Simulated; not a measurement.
# BH7N2O2: two geometries relaxed

Are the two ends of the reaction (ligand exchange) separate minima, and which lies lower? Each is relaxed from a guess. Meant to form: B1–O10, H12–N2; to break: B1–N2, H12–O10. The start is a guess near the saddle point, from which both ends are pulled out.

Method: RKS PBE-D4/def2-SVP.

## (1) Starting point

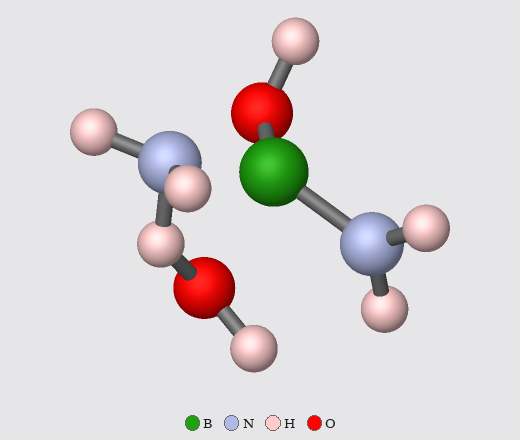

Start, viewed from a chosen angle; boron green, nitrogen light blue, hydrogen pink, oxygen red.

As a file:

```xyz
12

B     0.0000    0.0000    0.0000
N     0.0000    0.0000    1.9000
H    -0.8770   -0.2713    2.4300
H     0.8770    0.2713    2.4300
O     1.2211    0.0000   -0.7050
H     1.5209   -0.9519   -0.8599
N    -1.3423    0.0000   -0.7750
H    -2.0112   -0.8164   -0.6764
H    -1.5914    0.8164   -1.4036
O    -0.4975    1.5446    0.5392
H    -1.4276    1.7380    0.1962
H    -0.3332    1.0344    1.5734
```

## (2) Pulling towards end A

Springs on the bonds that form and break draw the guess towards this end; the thresholds are loose.

Input file input.yaml:

```yaml
crystal:
  periodic: [false, false, false]
  atoms:
    - { symbol: B, position_ang: [0.0, 0.0, 0.0] }
    - { symbol: "N", position_ang: [0.0, 0.0, 1.9] }
    - { symbol: H, position_ang: [-0.877, -0.2713, 2.43] }
    - { symbol: H, position_ang: [0.877, 0.2713, 2.43] }
    - { symbol: O, position_ang: [1.2211, 0.0, -0.705] }
    - { symbol: H, position_ang: [1.5209, -0.9519, -0.8599] }
    - { symbol: "N", position_ang: [-1.3423, 0.0, -0.775] }
    - { symbol: H, position_ang: [-2.0112, -0.8164, -0.6764] }
    - { symbol: H, position_ang: [-1.5914, 0.8164, -1.4036] }
    - { symbol: O, position_ang: [-0.4975, 1.5446, 0.5392] }
    - { symbol: H, position_ang: [-1.4276, 1.738, 0.1962] }
    - { symbol: H, position_ang: [-0.3332, 1.0344, 1.5734] }
basis:
  gaussian: { orbitals: def2-SVP }
hamiltonian:
  xc: pbe
  dispersion: d4
relax:
  f_tol: 0.15
  max_steps: 25
  restrain:
    - { distance: [0, 9], at: 2.61, k: 30.0 }
    - { distance: [11, 1], at: 2.26, k: 30.0 }
    - { distance: [0, 1], at: 1.55, k: 30.0 }
    - { distance: [11, 9], at: 1.01, k: 30.0 }
```

Command:

```
$ dft run input.yaml --threads 2 --pin off --max-ram 3072MiB --backend cpu --events-out ev --progress --plain --runs-dir out
```

Output, cut to the lines that bear on the results:

```text
Warning: RAYON_NUM_THREADS=2 ignored (pool sized by the plan → 2); use --threads N
[...]
Functional definition: PBE
[...]
1190 factors; their error is unknown
[...]
mean field -7848.94247036 eV, -288.4433155816 hartree, gradient 4.9e-6 eV, S^2 0.000000; 0 other end points of the search recorded, 0 dependent functions left out
[...]
reference -7848.94250712 eV, -288.4433169322 hartree; 21, 21 occupied and 84, 84 virtual orbitals, 1190 factors
relax step   1: F+E_penalty+E_count = -7849.13404929 eV  Δ(F+E_penalty+E_count) = +0.000e0 eV  max|allowed force component| = 4.358e0 eV/Å  E_restraint = 33.34028107 eV  max|allowed force component, restraints' pulls added| = 3.319e1 eV/Å  Δτ_max = 0.0000 Å  (31 SCF iters, accepted)
[...]
relax step   9: F+E_penalty+E_count = -7852.90964991 eV  Δ(F+E_penalty+E_count) = -1.545e-1 eV  max|allowed force component| = 1.575e0 eV/Å  E_restraint = 0.05448972 eV  max|allowed force component, restraints' pulls added| = 5.899e-1 eV/Å  Δτ_max = 0.2000 Å  (34 SCF iters, accepted)
[...]
relax step  10: F+E_penalty+E_count = -7852.99975435 eV  Δ(F+E_penalty+E_count) = -9.010e-2 eV  max|allowed force component| = 1.608e0 eV/Å  E_restraint = 0.06107187 eV  max|allowed force component, restraints' pulls added| = 3.678e-1 eV/Å  Δτ_max = 0.2000 Å  (34 SCF iters, accepted)
  distance B 0 - O 9 = 2.6276 Å
  distance H 11 - N 1 = 2.2564 Å
  distance B 0 - N 1 = 1.4921 Å
  distance H 11 - O 9 = 0.9900 Å
[...]
1190 factors; their error is unknown
[...]
```

## (3) The log goes on: pulled along the bonds that form and break, towards end A

Output, continued:

```text
mean field -7852.86155037 eV, -288.5873391155 hartree, gradient 9.4e-6 eV, S^2 0.000000; 0 other end points of the search recorded, 0 dependent functions left out
the calculation of the forces begins
reference -7852.86158507 eV, -288.5873403907 hartree; 21, 21 occupied and 84, 84 virtual orbitals, 1190 factors
relax step  11: F+E_penalty+E_count = -7853.05211615 eV  Δ(F+E_penalty+E_count) = -5.236e-2 eV  max|allowed force component| = 1.605e0 eV/Å  E_restraint = 0.06055508 eV  max|allowed force component, restraints' pulls added| = 3.616e-1 eV/Å  Δτ_max = 0.1998 Å  (29 SCF iters, accepted)
  distance B 0 - O 9 = 2.6285 Å
  distance H 11 - N 1 = 2.2569 Å
  distance B 0 - N 1 = 1.4927 Å
  distance H 11 - O 9 = 0.9899 Å
these checks for a lower state are left out or cut short: starts, cluster_reference, orbital_swaps, neighbouring_geometries, increment
1190 factors; their error is unknown
mean field -7852.90138908 eV, -288.5888031608 hartree, gradient 1.9e-5 eV, S^2 0.000000; 0 other end points of the search recorded, 0 dependent functions left out
the calculation of the forces begins
reference -7852.90142388 eV, -288.5888044397 hartree; 21, 21 occupied and 84, 84 virtual orbitals, 1190 factors
relax step  12: F+E_penalty+E_count = -7853.09214688 eV  Δ(F+E_penalty+E_count) = -4.003e-2 eV  max|allowed force component| = 1.727e0 eV/Å  E_restraint = 0.05832016 eV  max|allowed force component, restraints' pulls added| = 1.774e-1 eV/Å  Δτ_max = 0.1999 Å  (34 SCF iters, accepted)
  distance B 0 - O 9 = 2.6244 Å
  distance H 11 - N 1 = 2.2575 Å
  distance B 0 - N 1 = 1.4925 Å
  distance H 11 - O 9 = 0.9908 Å
these checks for a lower state are left out or cut short: starts, cluster_reference, orbital_swaps, neighbouring_geometries, increment
1190 factors; their error is unknown
mean field -7852.88089625 eV, -288.5880500635 hartree, gradient 7.6e-6 eV, S^2 0.000000; 0 other end points of the search recorded, 0 dependent functions left out
the calculation of the forces begins
reference -7852.88093147 eV, -288.5880513577 hartree; 21, 21 occupied and 84, 84 virtual orbitals, 1190 factors
relax step  13: F+E_penalty+E_count = -7853.07163339 eV  Δ(F+E_penalty+E_count) = +2.051e-2 eV  max|allowed force component| = 1.673e0 eV/Å  E_restraint = 0.05183031 eV  max|allowed force component, restraints' pulls added| = 1.491e0 eV/Å  Δτ_max = 0.1517 Å  (28 SCF iters, rejected (line search))
  distance B 0 - O 9 = 2.6265 Å
  distance H 11 - N 1 = 2.2570 Å
  distance B 0 - N 1 = 1.4952 Å
  distance H 11 - O 9 = 0.9970 Å
these checks for a lower state are left out or cut short: starts, cluster_reference, orbital_swaps, neighbouring_geometries, increment
1190 factors; their error is unknown
mean field -7852.91161474 eV, -288.5891789471 hartree, gradient 8.8e-6 eV, S^2 0.000000; 0 other end points of the search recorded, 0 dependent functions left out
the calculation of the forces begins
reference -7852.91164961 eV, -288.5891802285 hartree; 21, 21 occupied and 84, 84 virtual orbitals, 1190 factors
relax step  14: F+E_penalty+E_count = -7853.10243328 eV  Δ(F+E_penalty+E_count) = -1.029e-2 eV  max|allowed force component| = 1.596e0 eV/Å  E_restraint = 0.05450099 eV  max|allowed force component, restraints' pulls added| = 7.479e-2 eV/Å  Δτ_max = 0.0759 Å  (29 SCF iters, accepted)
  distance B 0 - O 9 = 2.6238 Å
  distance H 11 - N 1 = 2.2569 Å
  distance B 0 - N 1 = 1.4945 Å
  distance H 11 - O 9 = 0.9912 Å
these checks for a lower state are left out or cut short: starts, cluster_reference, orbital_swaps, neighbouring_geometries, increment
1190 factors; their error is unknown
mean field -7852.91380812 eV, -288.5892595523 hartree, gradient 1.4e-5 eV, S^2 0.000000; 0 other end points of the search recorded, 0 dependent functions left out
the calculation of the forces begins
reference -7852.91384324 eV, -288.5892608429 hartree; 21, 21 occupied and 84, 84 virtual orbitals, 1190 factors
relax step  15: F+E_penalty+E_count = -7853.10451444 eV  Δ(F+E_penalty+E_count) = -2.081e-3 eV  max|allowed force component| = 1.483e0 eV/Å  E_restraint = 0.04797667 eV  max|allowed force component, restraints' pulls added| = 4.478e-1 eV/Å  Δτ_max = 0.0986 Å  (29 SCF iters, accepted)
  distance B 0 - O 9 = 2.6231 Å
  distance H 11 - N 1 = 2.2568 Å
  distance B 0 - N 1 = 1.4976 Å
  distance H 11 - O 9 = 0.9937 Å
these checks for a lower state are left out or cut short: starts, cluster_reference, orbital_swaps, neighbouring_geometries, increment
1190 factors; their error is unknown
mean field evaluation 128: about -7852.9603 eV, gradient 6.9e-2 eV
mean field -7852.91841756 eV, -288.5894289461 hartree, gradient 2.6e-5 eV, S^2 0.000000; 0 other end points of the search recorded, 0 dependent functions left out
the calculation of the forces begins
reference -7852.91845259 eV, -288.5894302334 hartree; 21, 21 occupied and 84, 84 virtual orbitals, 1190 factors
relax step  16: F+E_penalty+E_count = -7853.10954055 eV  Δ(F+E_penalty+E_count) = -5.026e-3 eV  max|allowed force component| = 1.516e0 eV/Å  E_restraint = 0.04709660 eV  max|allowed force component, restraints' pulls added| = 2.537e-1 eV/Å  Δτ_max = 0.0938 Å  (27 SCF iters, accepted)
  distance B 0 - O 9 = 2.6231 Å
  distance H 11 - N 1 = 2.2566 Å
  distance B 0 - N 1 = 1.4979 Å
  distance H 11 - O 9 = 0.9946 Å
these checks for a lower state are left out or cut short: starts, cluster_reference, orbital_swaps, neighbouring_geometries, increment
1190 factors; their error is unknown
mean field -7852.92102476 eV, -288.5895247589 hartree, gradient 2.4e-5 eV, S^2 0.000000; 0 other end points of the search recorded, 0 dependent functions left out
the calculation of the forces begins
reference -7852.92105975 eV, -288.5895260447 hartree; 21, 21 occupied and 84, 84 virtual orbitals, 1190 factors
relax step  17: F+E_penalty+E_count = -7853.11182625 eV  Δ(F+E_penalty+E_count) = -2.286e-3 eV  max|allowed force component| = 1.517e0 eV/Å  E_restraint = 0.04642911 eV  max|allowed force component, restraints' pulls added| = 2.118e-1 eV/Å  Δτ_max = 0.0726 Å  (29 SCF iters, accepted)
  distance B 0 - O 9 = 2.6224 Å
  distance H 11 - N 1 = 2.2574 Å
  distance B 0 - N 1 = 1.4981 Å
  distance H 11 - O 9 = 0.9944 Å
these checks for a lower state are left out or cut short: starts, cluster_reference, orbital_swaps, neighbouring_geometries, increment
1190 factors; their error is unknown
mean field -7852.92537383 eV, -288.5896845841 hartree, gradient 2.3e-5 eV, S^2 0.000000; 0 other end points of the search recorded, 0 dependent functions left out
the calculation of the forces begins
reference -7852.92540885 eV, -288.5896858713 hartree; 21, 21 occupied and 84, 84 virtual orbitals, 1190 factors
relax step  18: F+E_penalty+E_count = -7853.11642018 eV  Δ(F+E_penalty+E_count) = -4.594e-3 eV  max|allowed force component| = 1.576e0 eV/Å  E_restraint = 0.04685362 eV  max|allowed force component, restraints' pulls added| = 5.343e-2 eV/Å  Δτ_max = 0.0384 Å  (29 SCF iters, accepted)
  distance B 0 - O 9 = 2.6218 Å
  distance H 11 - N 1 = 2.2569 Å
  distance B 0 - N 1 = 1.4985 Å
  distance H 11 - O 9 = 0.9919 Å
1190 factors; their error is unknown
mean field evaluation 160: about -7852.9254 eV, gradient 3.3e-2 eV
mean field -7852.92537383 eV, -288.5896845841 hartree, gradient 2.2e-5 eV, S^2 0.000000; 1 other end points of the search recorded, 0 dependent functions left out
the calculation of the forces begins
reference -7852.92540885 eV, -288.5896858713 hartree; 21, 21 occupied and 84, 84 virtual orbitals, 1190 factors
Total energy: -7853.11645521 eV, -288.5967066955 hartree
Atom 0 at    -0.051169    -0.200409     0.267305 Å, force    -0.106890    -0.483414     1.515565 eV/Å
Atom 1 at    -0.151895    -0.308892     1.758521 Å, force     0.134312     0.200787    -1.575740 eV/Å
Atom 2 at    -0.922981    -0.823378     2.184181 Å, force    -0.007712    -0.004035     0.000472 eV/Å
Atom 3 at     0.730785    -0.468286     2.247661 Å, force    -0.017855    -0.004153     0.006168 eV/Å
Atom 4 at     1.217167    -0.138276    -0.265339 Å, force     0.031395     0.019153     0.003313 eV/Å
Atom 5 at     1.228356     0.225963    -1.165604 Å, force     0.004776    -0.003393    -0.005505 eV/Å
Atom 6 at    -1.258344    -0.203277    -0.525443 Å, force    -0.000822     0.006412     0.005625 eV/Å
Atom 7 at    -2.156650    -0.472357    -0.123692 Å, force     0.018849     0.012352    -0.005320 eV/Å
Atom 8 at    -1.226922    -0.352301    -1.533989 Å, force    -0.008459    -0.005878     0.016011 eV/Å
Atom 9 at    -0.423532     2.386489     0.475050 Å, force    -0.030247     0.077003     0.485993 eV/Å
Atom 10 at    -1.066714     1.823376    -0.006084 Å, force     0.011230     0.005824     0.023643 eV/Å
Atom 11 at    -0.379301     1.896449     1.336331 Å, force    -0.028577     0.179341    -0.470226 eV/Å
Dipole moment:    -0.423432    -0.604247    -0.145913 e Å
```

Run time: 32 s. Hardware: 2 threads of Arm Neoverse V2, shared host; peak memory 0.14 GiB.

Relaxation path:

| step | energy from step 1 (eV) | largest force component (eV/Å) |
| --- | --- | --- |
| 1 | 0.0000 | 4.3584 |
| 2 | -0.5799 | 3.5195 |
| 3 | -0.9149 | 3.2112 |
| 4 | -1.6584 | 2.7203 |
| 5 | -2.8556 | 1.5858 |
| 6 | -3.2714 | 1.1110 |
| 7 | -3.5140 | 1.1659 |
| 8 | -3.6211 | 1.3066 |
| 9 | -3.7756 | 1.5750 |
| 10 | -3.8657 | 1.6081 |
| 11 | -3.9181 | 1.6055 |
| 12 | -3.9581 | 1.7274 |
| 13x | -3.9376 | 1.6731 |
| 14 | -3.9684 | 1.5957 |
| 15 | -3.9705 | 1.4833 |
| 16 | -3.9755 | 1.5159 |
| 17 | -3.9778 | 1.5167 |
| 18 | -3.9824 | 1.5757 |

Step 1 is the start. 1 step was tried and not accepted (13; marked x where the table lists them). Energies and forces in the table leave out the springs, which the log lists apart; the run stops on the force with the springs' pull added.

After: Bond lengths: B1–N2 1.499 Å, N2–H3 1.020 Å, N2–H4 1.022 Å, B1–O5 1.377 Å, O5–H6 0.971 Å, B1–N7 1.444 Å, N7–H8 1.020 Å, N7–H9 1.020 Å, O10–H11 0.981 Å, O10–H12 0.992 Å. Angles: B1–N2–H3 120.2°, B1–N2–H4 115.4°, H3–N2–H4 112.0°, N2–B1–O5 116.7°, N2–B1–N7 119.3°, O5–B1–N7 123.9°, B1–O5–H6 112.7°, B1–N7–H8 121.4°, B1–N7–H9 121.2°, H8–N7–H9 112.2°, H11–O10–H12 99.9°.

Pairs that crossed the distance rule for bonds on the way: came closer B1–N2, O10–H12; moved apart B1–O10, N2–H12.

## (4) Pulling towards end B

Springs on the bonds that form and break draw the guess towards this end; the thresholds are loose.

input.yaml, as its differences from that of step 2:

```diff
@@ -24,5 +24,7 @@
   restrain:
-    - { distance: [0, 9], at: 2.61, k: 30.0 }
-    - { distance: [11, 1], at: 2.26, k: 30.0 }
-    - { distance: [0, 1], at: 1.55, k: 30.0 }
-    - { distance: [11, 9], at: 1.01, k: 30.0 }
+    - { distance: [0, 9], at: 1.41, k: 30.0 }
+    - { distance: [11, 1], at: 1.06, k: 30.0 }
+    - { distance: [0, 1], at: 2.75, k: 30.0 }
+    - { distance: [11, 9], at: 2.21, k: 30.0 }
+output:
+  orbitals: {}
```

Command:

```
$ dft run input.yaml --threads 2 --pin off --max-ram 3072MiB --backend cpu --events-out ev --progress --plain --runs-dir out
```

Output, cut to the lines that bear on the results:

```text
Warning: RAYON_NUM_THREADS=2 ignored (pool sized by the plan → 2); use --threads N
[...]
Functional definition: PBE
[...]
1190 factors; their error is unknown
[...]
mean field -7848.94247036 eV, -288.4433155816 hartree, gradient 4.9e-6 eV, S^2 0.000000; 0 other end points of the search recorded, 0 dependent functions left out
[...]
reference -7848.94250712 eV, -288.4433169322 hartree; 21, 21 occupied and 84, 84 virtual orbitals, 1190 factors
[...]
  distance B 0 - O 9 = 1.4110 Å
  distance H 11 - N 1 = 1.0653 Å
  distance B 0 - N 1 = 2.7434 Å
  distance H 11 - O 9 = 2.2018 Å
[...]
1190 factors; their error is unknown
mean field -7853.11299465 eV, -288.5965795223 hartree, gradient 6.3e-6 eV, S^2 0.000000; 0 other end points of the search recorded, 0 dependent functions left out
[...]
reference -7853.11303217 eV, -288.5965809012 hartree; 21, 21 occupied and 84, 84 virtual orbitals, 1190 factors
```

[end of part 1 of 3]
